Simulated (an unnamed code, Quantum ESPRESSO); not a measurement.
# Conductance against width: vacuum gaps between two Cu(111) faces, part 5 of 6

Aim: how the conductance falls as the barrier grows, for vacuum gaps between two Cu(111) faces.

Quantum ESPRESSO 7.5; plane-wave DFT, PBE, PseudoDojo norm-conserving pseudopotentials; cross-check by the unnamed code with PAW datasets.

So far. Step 12 (Transmission with pwcond.x, 6 Å): T goes from 0.0315 to 0.00443, a factor of 7.1. Step 13 (The same in the unnamed code, 6 Å): the unnamed code finds T = 0.00436 against pwcond's 0.00443.

In doubt: a PseudoDojo file used here is known to give poor structures and forces (steps 14, 15, 17, 18), which bears on pressures, cells, forces and phonons.

### 14. Ground state, 7 Å

Level of this step: plane-wave DFT, PBE, PseudoDojo norm-conserving pseudopotentials (Quantum ESPRESSO 7.5).

j4.scf.in

```
&control
  prefix = 'j4.scf'
  outdir = './out'
  pseudo_dir = './pseudo'
  calculation = 'scf'
  tprnfor = .true.
/
&system
  ibrav = 0
  nat = 12
  ntyp = 1
  ecutwfc = 84
  ecutrho = 336
  occupations = 'smearing'
  smearing = 'mv'
  degauss = 0.01
/
&electrons
  conv_thr = 1e-07
  mixing_beta = 0.25
  electron_maxstep = 120
  mixing_mode = 'local-TF'
/
ATOMIC_SPECIES
  Cu  63.5460  Cu.dojo-sr-pbe-0.4.1-standard.upf
CELL_PARAMETERS angstrom
  2.57386868351903 0.00000000000000 0.00000000000000
  1.28693434175952 2.22903566593269 0.00000000000000
  0.00000000000000 0.00000000000000 30.11710477835262
ATOMIC_POSITIONS crystal
  Cu  0.000000000000 0.000000000000 0.000000000000
  Cu  0.333333333000 0.333333333000 0.069779449098
  Cu  0.666666667000 0.666666667000 0.139558898195
  Cu  0.000000000000 0.000000000000 0.209338347293
  Cu  0.333333333000 0.333333333000 0.279117796391
  Cu  0.666666667000 0.666666667000 0.348897245488
  Cu  0.000000000000 0.000000000000 0.581323305414
  Cu  0.333333333000 0.333333333000 0.651102754512
  Cu  0.666666667000 0.666666667000 0.720882203609
  Cu  0.000000000000 0.000000000000 0.790661652707
  Cu  0.333333333000 0.333333333000 0.860441101805
  Cu  0.666666667000 0.666666667000 0.930220550902
K_POINTS automatic
  11 11 1 0 0 0
```

Launch:

```bash
$ OMP_NUM_THREADS=1 mpirun -n 8 pw.x -nk 8 -in j4.scf.in > j4.scf.out
```

Numbers of over 12 decimals in the logs are rounded to 6 here.

What it wrote:

```text
[banner, memory and clock lines left out]
Program PWSCF v.7.5 starts
[...]
Message from routine setup:
[...]
number of electrons       =       228.00
     number of Kohn-Sham states=          137
     kinetic-energy cutoff     =      84.0000  Ry
     charge density cutoff     =     336.0000  Ry
[...]
number of k points=    16  Marzari-Vanderbilt smearing, width (Ry)=  0.0100
[...]
Dense  grid:   121299 G-vectors     FFT dimensions: (  30,  30, 360)
[...]
Starting wfcs are  120 randomized atomic wfcs +   17 random wfcs
[...]
estimated scf accuracy    <       2.99496540 Ry
[...]
estimated scf accuracy    <       1.10828690 Ry
[...]
estimated scf accuracy    <       0.06634087 Ry
[...]
estimated scf accuracy    <       0.02607043 Ry
[...]
estimated scf accuracy    <       0.00154963 Ry
[...]
estimated scf accuracy    <       0.00114586 Ry
[...]
estimated scf accuracy    <       0.00022157 Ry
[...]
estimated scf accuracy    <       0.00005015 Ry
[...]
estimated scf accuracy    <       0.00002724 Ry
[...]
estimated scf accuracy    <       0.00000567 Ry
[...]
estimated scf accuracy    <       0.00000062 Ry
[...]
estimated scf accuracy    <       0.00000031 Ry
[...]
the Fermi energy is    13.4630 ev
!    total energy              =   -4550.52234137 Ry
     estimated scf accuracy    <       0.00000004 Ry
     smearing contrib. (-TS)   =       0.00059597 Ry
     internal energy E=F+TS    =   -4550.52293734 Ry
[...]
one-electron contribution =  -10703.82275572 Ry
     hartree contribution      =    5455.80771644 Ry
     xc contribution           =    -559.62234227 Ry
     ewald contribution        =    1257.11444421 Ry
     convergence has been achieved in  13 iterations
[...]
Total force =     0.008157     Total SCF correction =     0.000944
[...]
```

This step gave:

```
free energy  : -61913.0105 eV
Fermi energy : 13.46 eV
```

### 15. Transmission with pwcond.x, 7 Å

j4.cond.in

```
&inputcond
  outdir = './out'
  prefixt = 'j4.scf'
  tran_file = 'j4.cond.dat'
  bdl = 2.4494897430
  bds = 11.7011038569
  ikind = 1
  ewind = 4.0
  epsproj = 1e-05
  nz1 = 7
  energy0 = 0.4
  denergy = -0.4
/
30
  0.00000000 0.00000000 0.00390625
  0.00000000 0.06250000 0.02343750
  0.00000000 0.12500000 0.02343750
  0.00000000 0.18750000 0.02343750
  0.00000000 0.25000000 0.02343750
  0.00000000 0.31250000 0.02343750
  0.00000000 0.37500000 0.02343750
  0.00000000 0.43750000 0.02343750
  0.00000000 0.50000000 0.01171875
  0.06250000 0.12500000 0.02343750
  0.06250000 0.18750000 0.04687500
  0.06250000 0.25000000 0.04687500
  0.06250000 0.31250000 0.04687500
  0.06250000 0.37500000 0.04687500
  0.06250000 0.43750000 0.04687500
  0.06250000 0.50000000 0.04687500
  0.12500000 0.25000000 0.02343750
  0.12500000 0.31250000 0.04687500
  0.12500000 0.37500000 0.04687500
  0.12500000 0.43750000 0.04687500
  0.12500000 0.50000000 0.04687500
  0.12500000 0.56250000 0.02343750
  0.18750000 0.37500000 0.02343750
  0.18750000 0.43750000 0.04687500
  0.18750000 0.50000000 0.04687500
  0.18750000 0.56250000 0.04687500
  0.25000000 0.50000000 0.02343750
  0.25000000 0.56250000 0.04687500
  0.25000000 0.62500000 0.02343750
  0.31250000 0.62500000 0.02343750
3
```

Launch:

```bash
$ OMP_NUM_THREADS=1 mpirun -n 8 pwcond.x -in j4.cond.in > j4.cond.out
```

What it wrote:

```text
[banner, memory and clock lines left out]
Program PWCOND v.7.5 starts
[citation notice left out]

[...]
./out/j4.scf.save/

     IMPORTANT: XC functional enforced from input :
     Exchange-correlation= PBE
                           (   1   4   3   4   0   0   0)
     Any further DFT definition will be discarded
     Please, verify this is what you really want

     Reading collected, re-writing distributed wavefunctions

===== INPUT FILE containing all the regions =====

     GEOMETRY:

     lattice parameter (alat)  =       4.8639  a.u.
[...]
Nchannels of the left tip =            0
 Right moving states:
   k1(2pi/a)   k2(2pi/a)   E-Ef (eV)
 Left moving states:
   k1(2pi/a)   k2(2pi/a)   E-Ef (eV)

 to transmit
          E-Ef(ev), T =    0.0000000   0.0000000
---  E-Ef =   -0.4000000  k =    0.3125000   0.6250000
---  ie =          3  ik =         30
 Nchannels of the left tip =            0
 Right moving states:
   k1(2pi/a)   k2(2pi/a)   E-Ef (eV)
 Left moving states:
   k1(2pi/a)   k2(2pi/a)   E-Ef (eV)

 to transmit
          E-Ef(ev), T =   -0.4000000   0.0000000
   T_tot     0.40000      0.15208E-02
   T_tot     0.00000      0.11294E-02
   T_tot    -0.40000      0.56752E-03

[...]
```

Numbers from this step:

- lead channels at the Fermi level, one spin: 0.8086
- transmission at the Fermi level, one spin: 5.65e-4
- conductance: 5.65e-4 G₀

Per spin; mean over the k mesh across the current. Table of transmission, zone mean by energy, zero at the Fermi level:

```
energy (eV)  transmission, zone mean
     -0.400                   2.8e-4
      0.000                   5.6e-4
      0.400                   7.6e-4
```

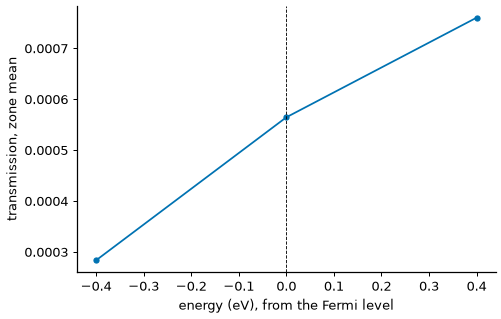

Transmission, zone mean, plotted against energy.

T goes from 0.00443 to 5.6e-4, a factor of 7.8.

### 16. Cross-check with the unnamed code, 7 Å

Level of this step: plane-wave DFT, PBE, unnamed-code PAW (unnamed code).

input.yaml

```yaml
crystal:
  lattice:
    - [2.5738686835, 0.0, 0.0]
    - [1.2869343418, 2.2290356659, 0.0]
    - [0.0, 0.0, 30.1171047784]
  atoms:
    - { symbol: Cu, position: [0.0, 0.0, 0.0] }
    - { symbol: Cu, position: [0.333333333, 0.333333333, 0.0697794491] }
    - { symbol: Cu, position: [0.666666667, 0.666666667, 0.1395588982] }
    - { symbol: Cu, position: [0.0, 0.0, 0.2093383473] }
    - { symbol: Cu, position: [0.333333333, 0.333333333, 0.2791177964] }
    - { symbol: Cu, position: [0.666666667, 0.666666667, 0.3488972455] }
    - { symbol: Cu, position: [0.0, 0.0, 0.5813233054] }
    - { symbol: Cu, position: [0.333333333, 0.333333333, 0.6511027545] }
    - { symbol: Cu, position: [0.666666667, 0.666666667, 0.7208822036] }
    - { symbol: Cu, position: [0.0, 0.0, 0.7906616527] }
    - { symbol: Cu, position: [0.333333333, 0.333333333, 0.8604411018] }
    - { symbol: Cu, position: [0.666666667, 0.666666667, 0.9302205509] }
kpoints:
  mp_grid: { grid: [11, 11, 1] }
hamiltonian:
  xc: pbe
scf:
  occupations: { method: fermi_dirac, width: 0.1 }
  convergence: { dr2_threshold: 1.0e-08 }
output:
  transmission: { leads: [[0, 3]], e_range: [-0.4, 0.4], de: 0.4, kmesh: [16, 16] }
  write_potential: true
  write_density: true
  volumetric_format: npy
```

Launch:

```bash
$ dft run input.yaml --threads 8 --pin off --max-ram 16384MiB --backend cpu --events-out ev --progress --plain --runs-dir out
```

What it wrote:

```text
[...]
Crystal: 12 atoms, lattice volume = 172.789 Å³
Basis set: ecut = 420 eV, 3455 PW (Γ)
Bands: 137, of which v1, the nominal top of the filled ones, is band 114 counted from 1 (113 counted from 0)
Symmetry: 12 space group operations
[...]
k-points: 16 of 121
[...]
k-point 15: bands = [... 110 lower, 15.3483, 15.3913, 15.5041, 15.6672, 15.8825, 16.1422, 16.4321, 16.7394, ... 19 higher]
--- Transmission ---
  basis      : 55 plane waves across, 38 finite elements along
  points     : 30, standing for a mesh of 16 x 16
[...]
channels       : 7.851562e-1 a spin
[...]
slowest decay  : 0.0008 /Å at (0.5000, 0.2500)
  junction   : crystal 0 to crystal 0, -0.35 to 23.46 Å
    transmission   : 5.438653e-4 a spin
[...]
[key lines of the parts left out:]
SCF converged after 10 iterations
Free energy (F): -79501.222677 eV
Fermi energy:    12.965857 eV
```

Wall time 6.5 s (8 threads); peak memory 1.4 GiB.

Read from the output:

| Quantity | Value |
| --- | --- |
| free energy | -79501.2227 eV |
| energy at zero smearing | -79501.1689 eV |
| smearing term TS | 0.1075 eV |
| Fermi energy | 12.97 eV |
| transmission at the Fermi level, one spin | 5.44e-4 |
| lead channels at the Fermi level, one spin | 0.7852 |
| step of the lead's Hamiltonian over a period | 1132 meV |

Per spin; mean over the k mesh across the current. Transmission, zone mean against energy, zero at the Fermi level:

| energy (eV) | transmission, zone mean |
| --- | --- |
| -0.400 | 2.8e-4 |
| 0.000 | 5.4e-4 |
| 0.400 | 6.6e-4 |

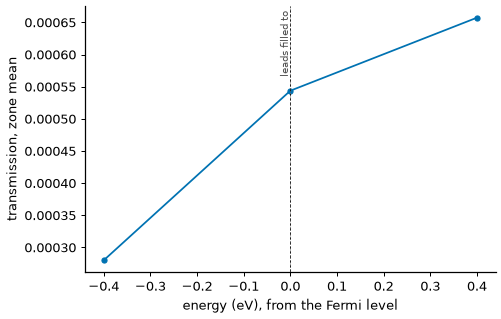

Transmission, zone mean, plotted against energy.

The unnamed code finds T = 5.4e-4 against pwcond's 5.6e-4.

### 17. Self-consistent run, 8 Å

Level of this step: plane-wave DFT, PBE, PseudoDojo norm-conserving pseudopotentials (Quantum ESPRESSO 7.5).

j5.scf.in

```
&control
  prefix = 'j5.scf'
  outdir = './out'
  pseudo_dir = './pseudo'
  calculation = 'scf'
  tprnfor = .true.
/
&system
  ibrav = 0
  nat = 12
  ntyp = 1
  ecutwfc = 84
  ecutrho = 336
  occupations = 'smearing'
  smearing = 'mv'
  degauss = 0.01
/
&electrons
  conv_thr = 1e-07
  mixing_beta = 0.25
  electron_maxstep = 120
  mixing_mode = 'local-TF'
/
ATOMIC_SPECIES
  Cu  63.5460  Cu.dojo-sr-pbe-0.4.1-standard.upf
CELL_PARAMETERS angstrom
  2.57386868351903 0.00000000000000 0.00000000000000
  1.28693434175952 2.22903566593269 0.00000000000000
  0.00000000000000 0.00000000000000 31.11710477835262
ATOMIC_POSITIONS crystal
  Cu  0.000000000000 0.000000000000 0.000000000000
  Cu  0.333333333000 0.333333333000 0.067536970255
  Cu  0.666666667000 0.666666667000 0.135073940511
  Cu  0.000000000000 0.000000000000 0.202610910766
  Cu  0.333333333000 0.333333333000 0.270147881022
  Cu  0.666666667000 0.666666667000 0.337684851277
  Cu  0.000000000000 0.000000000000 0.594778178468
  Cu  0.333333333000 0.333333333000 0.662315148723
  Cu  0.666666667000 0.666666667000 0.729852118978
  Cu  0.000000000000 0.000000000000 0.797389089234
  Cu  0.333333333000 0.333333333000 0.864926059489
  Cu  0.666666667000 0.666666667000 0.932463029745
K_POINTS automatic
  11 11 1 0 0 0
```

Launch:

```bash
$ OMP_NUM_THREADS=1 mpirun -n 8 pw.x -nk 8 -in j5.scf.in > j5.scf.out
```

What it wrote:

```text
[banner, memory and clock lines left out]
Program PWSCF v.7.5 starts
[...]
Message from routine setup:
[...]
number of electrons       =       228.00
     number of Kohn-Sham states=          137
     kinetic-energy cutoff     =      84.0000  Ry
     charge density cutoff     =     336.0000  Ry
[...]
number of k points=    16  Marzari-Vanderbilt smearing, width (Ry)=  0.0100
[...]
Dense  grid:   125233 G-vectors     FFT dimensions: (  30,  30, 360)
[...]
Starting wfcs are  120 randomized atomic wfcs +   17 random wfcs
[...]
estimated scf accuracy    <       2.99500768 Ry
[...]
estimated scf accuracy    <       1.10823253 Ry
[...]
estimated scf accuracy    <       0.06690611 Ry
[...]
estimated scf accuracy    <       0.02566014 Ry
[...]
estimated scf accuracy    <       0.00150742 Ry
[...]
estimated scf accuracy    <       0.00114616 Ry
[...]
estimated scf accuracy    <       0.00023106 Ry
[...]
estimated scf accuracy    <       0.00006845 Ry
[...]
estimated scf accuracy    <       0.00003576 Ry
[...]
estimated scf accuracy    <       0.00000778 Ry
[...]
estimated scf accuracy    <       0.00000122 Ry
[...]
estimated scf accuracy    <       0.00000023 Ry
[...]
the Fermi energy is    12.8761 ev
!    total energy              =   -4550.52234970 Ry
     estimated scf accuracy    <       0.00000007 Ry
     smearing contrib. (-TS)   =       0.00057131 Ry
     internal energy E=F+TS    =   -4550.52292101 Ry
[...]
one-electron contribution =  -13968.60871776 Ry
     hartree contribution      =    7083.30056595 Ry
     xc contribution           =    -559.62374754 Ry
     ewald contribution        =    2894.40897834 Ry
     convergence has been achieved in  13 iterations
[...]
Total force =     0.008084     Total SCF correction =     0.001292
[...]
```

This step gave:

| Property | Result |
| --- | --- |
| free energy | -61913.0106 eV |
| Fermi energy | 12.88 eV |

### 18. Transmission with pwcond.x, 8 Å

j5.cond.in, as its differences from the input of step 15:

```diff
@@ -2,6 +2,6 @@
   outdir = './out'
-  prefixt = 'j4.scf'
-  tran_file = 'j4.cond.dat'
+  prefixt = 'j5.scf'
+  tran_file = 'j5.cond.dat'
   bdl = 2.4494897430
-  bds = 11.7011038569
+  bds = 12.0896240664
   ikind = 1
```

Launch:

```bash
$ OMP_NUM_THREADS=1 mpirun -n 8 pwcond.x -in j5.cond.in > j5.cond.out
```

What it wrote:

```text
[banner, memory and clock lines left out]
Program PWCOND v.7.5 starts
[citation notice left out]

[...]
./out/j5.scf.save/

     IMPORTANT: XC functional enforced from input :
     Exchange-correlation= PBE
                           (   1   4   3   4   0   0   0)
     Any further DFT definition will be discarded
     Please, verify this is what you really want

     Reading collected, re-writing distributed wavefunctions

===== INPUT FILE containing all the regions =====

     GEOMETRY:

     lattice parameter (alat)  =       4.8639  a.u.
[...]
Nchannels of the left tip =            0
 Right moving states:
   k1(2pi/a)   k2(2pi/a)   E-Ef (eV)
 Left moving states:
   k1(2pi/a)   k2(2pi/a)   E-Ef (eV)

 to transmit
          E-Ef(ev), T =    0.0000000   0.0000000
---  E-Ef =   -0.4000000  k =    0.3125000   0.6250000
---  ie =          3  ik =         30
 Nchannels of the left tip =            0
 Right moving states:
   k1(2pi/a)   k2(2pi/a)   E-Ef (eV)
 Left moving states:
   k1(2pi/a)   k2(2pi/a)   E-Ef (eV)

 to transmit
          E-Ef(ev), T =   -0.4000000   0.0000000
   T_tot     0.40000      0.18982E-03
   T_tot     0.00000      0.13170E-03
   T_tot    -0.40000      0.59370E-04

[...]
```

This step gave:

```
lead channels at the Fermi level, one spin : 0.8086
transmission at the Fermi level, one spin  : 6.59e-5
conductance                                : 6.59e-5 G₀
```

Per spin; mean over the k mesh across the current. The transmission, zone mean by energy, zero at the Fermi level:

```
energy (eV)  transmission, zone mean
     -0.400                   3.0e-5
      0.000                   6.6e-5
      0.400                   9.5e-5
```

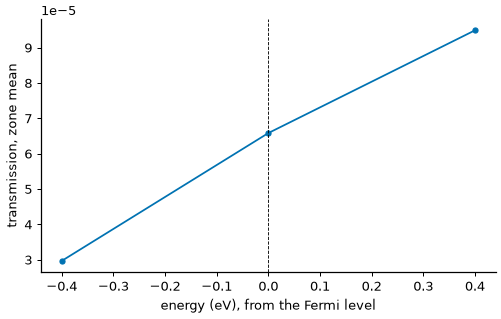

Transmission, zone mean, plotted against energy.

T goes from 5.6e-4 to 6.6e-5, a factor of 8.6.

### 19. The same in the unnamed code, 8 Å

Level of this step: plane-wave DFT, PBE, unnamed-code PAW (unnamed code).

input.yaml

```yaml
crystal:
  lattice:
    - [2.5738686835, 0.0, 0.0]
    - [1.2869343418, 2.2290356659, 0.0]
    - [0.0, 0.0, 31.1171047784]
  atoms:
    - { symbol: Cu, position: [0.0, 0.0, 0.0] }
    - { symbol: Cu, position: [0.333333333, 0.333333333, 0.0675369703] }
    - { symbol: Cu, position: [0.666666667, 0.666666667, 0.1350739405] }
    - { symbol: Cu, position: [0.0, 0.0, 0.2026109108] }
    - { symbol: Cu, position: [0.333333333, 0.333333333, 0.270147881] }
    - { symbol: Cu, position: [0.666666667, 0.666666667, 0.3376848513] }
    - { symbol: Cu, position: [0.0, 0.0, 0.5947781785] }
    - { symbol: Cu, position: [0.333333333, 0.333333333, 0.6623151487] }
    - { symbol: Cu, position: [0.666666667, 0.666666667, 0.729852119] }
    - { symbol: Cu, position: [0.0, 0.0, 0.7973890892] }
    - { symbol: Cu, position: [0.333333333, 0.333333333, 0.8649260595] }
    - { symbol: Cu, position: [0.666666667, 0.666666667, 0.9324630297] }
kpoints:
  mp_grid: { grid: [11, 11, 1] }
hamiltonian:
  xc: pbe
scf:
  occupations: { method: fermi_dirac, width: 0.1 }
  convergence: { dr2_threshold: 1.0e-08 }
output:
  transmission: { leads: [[0, 3]], e_range: [-0.4, 0.4], de: 0.4, kmesh: [16, 16] }
  write_potential: true
  write_density: true
  volumetric_format: npy
  elf: true
```

Launch:

```bash
$ dft run input.yaml --threads 8 --pin off --max-ram 16384MiB --backend cpu --events-out ev --progress --plain --runs-dir out
```

What it wrote:

```text
[...]
Crystal: 12 atoms, lattice volume = 178.526 Å³
Basis set: ecut = 420 eV, 3589 PW (Γ)
Bands: 137, of which v1, the nominal top of the filled ones, is band 114 counted from 1 (113 counted from 0)
Symmetry: 12 space group operations
[...]
k-points: 16 of 121
[...]
k-point 15: bands = [... 110 lower, 14.7781, 14.8214, 14.9342, 15.0974, 15.3127, 15.5722, 15.8627, 16.1692, ... 19 higher]
--- Transmission ---
  basis      : 55 plane waves across, 39 finite elements along
  points     : 30, standing for a mesh of 16 x 16
[...]
channels       : 7.851562e-1 a spin
[...]
slowest decay  : 0.0008 /Å at (0.5000, 0.2500)
  junction   : crystal 0 to crystal 0, -0.35 to 24.46 Å
    transmission   : 6.350789e-5 a spin
[...]
[key lines of the parts left out:]
SCF converged after 11 iterations
Free energy (F): -79501.222557 eV
Fermi energy:    12.395557 eV
```

The job ended after 7.4 s (8 threads; peak memory 1.4 GiB; 52 s of CPU time).

This step gave:

- free energy: -79501.2226 eV
- energy at zero smearing: -79501.1690 eV
- smearing term TS: 0.1072 eV
- Fermi energy: 12.40 eV
- transmission at the Fermi level, one spin: 6.35e-5
- lead channels at the Fermi level, one spin: 0.7852
- step of the lead's Hamiltonian over a period: 1134 meV

Per spin; mean over the k mesh across the current. Transmission, zone mean against energy, zero at the Fermi level:

```
energy (eV)  transmission, zone mean
     -0.400                   2.9e-5
      0.000                   6.4e-5
      0.400                   8.0e-5
```

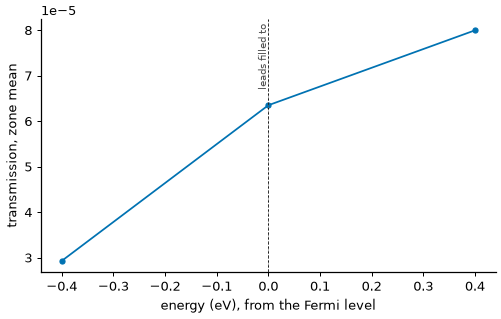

Transmission, zone mean, plotted against energy.

The unnamed code finds T = 6.4e-5 against pwcond's 6.6e-5.

(Continued in part 6 of 6.)

[Logs are printed without paths, hosts, clocks, repeated set-up lines and the standing remarks that a program may print on its own settings, such as how far it seeks lower states.]

[Hosts, paths, dates, database ids (printed as entryN), source tags and the programs' standing remarks are cut or masked in the printed files.]

[Maps of the electrostatic potential energy from the unnamed code leave out the sawtooth potential of an applied field or a dipole correction, so their vacuum need not be flat; planar profiles and work functions include it.]
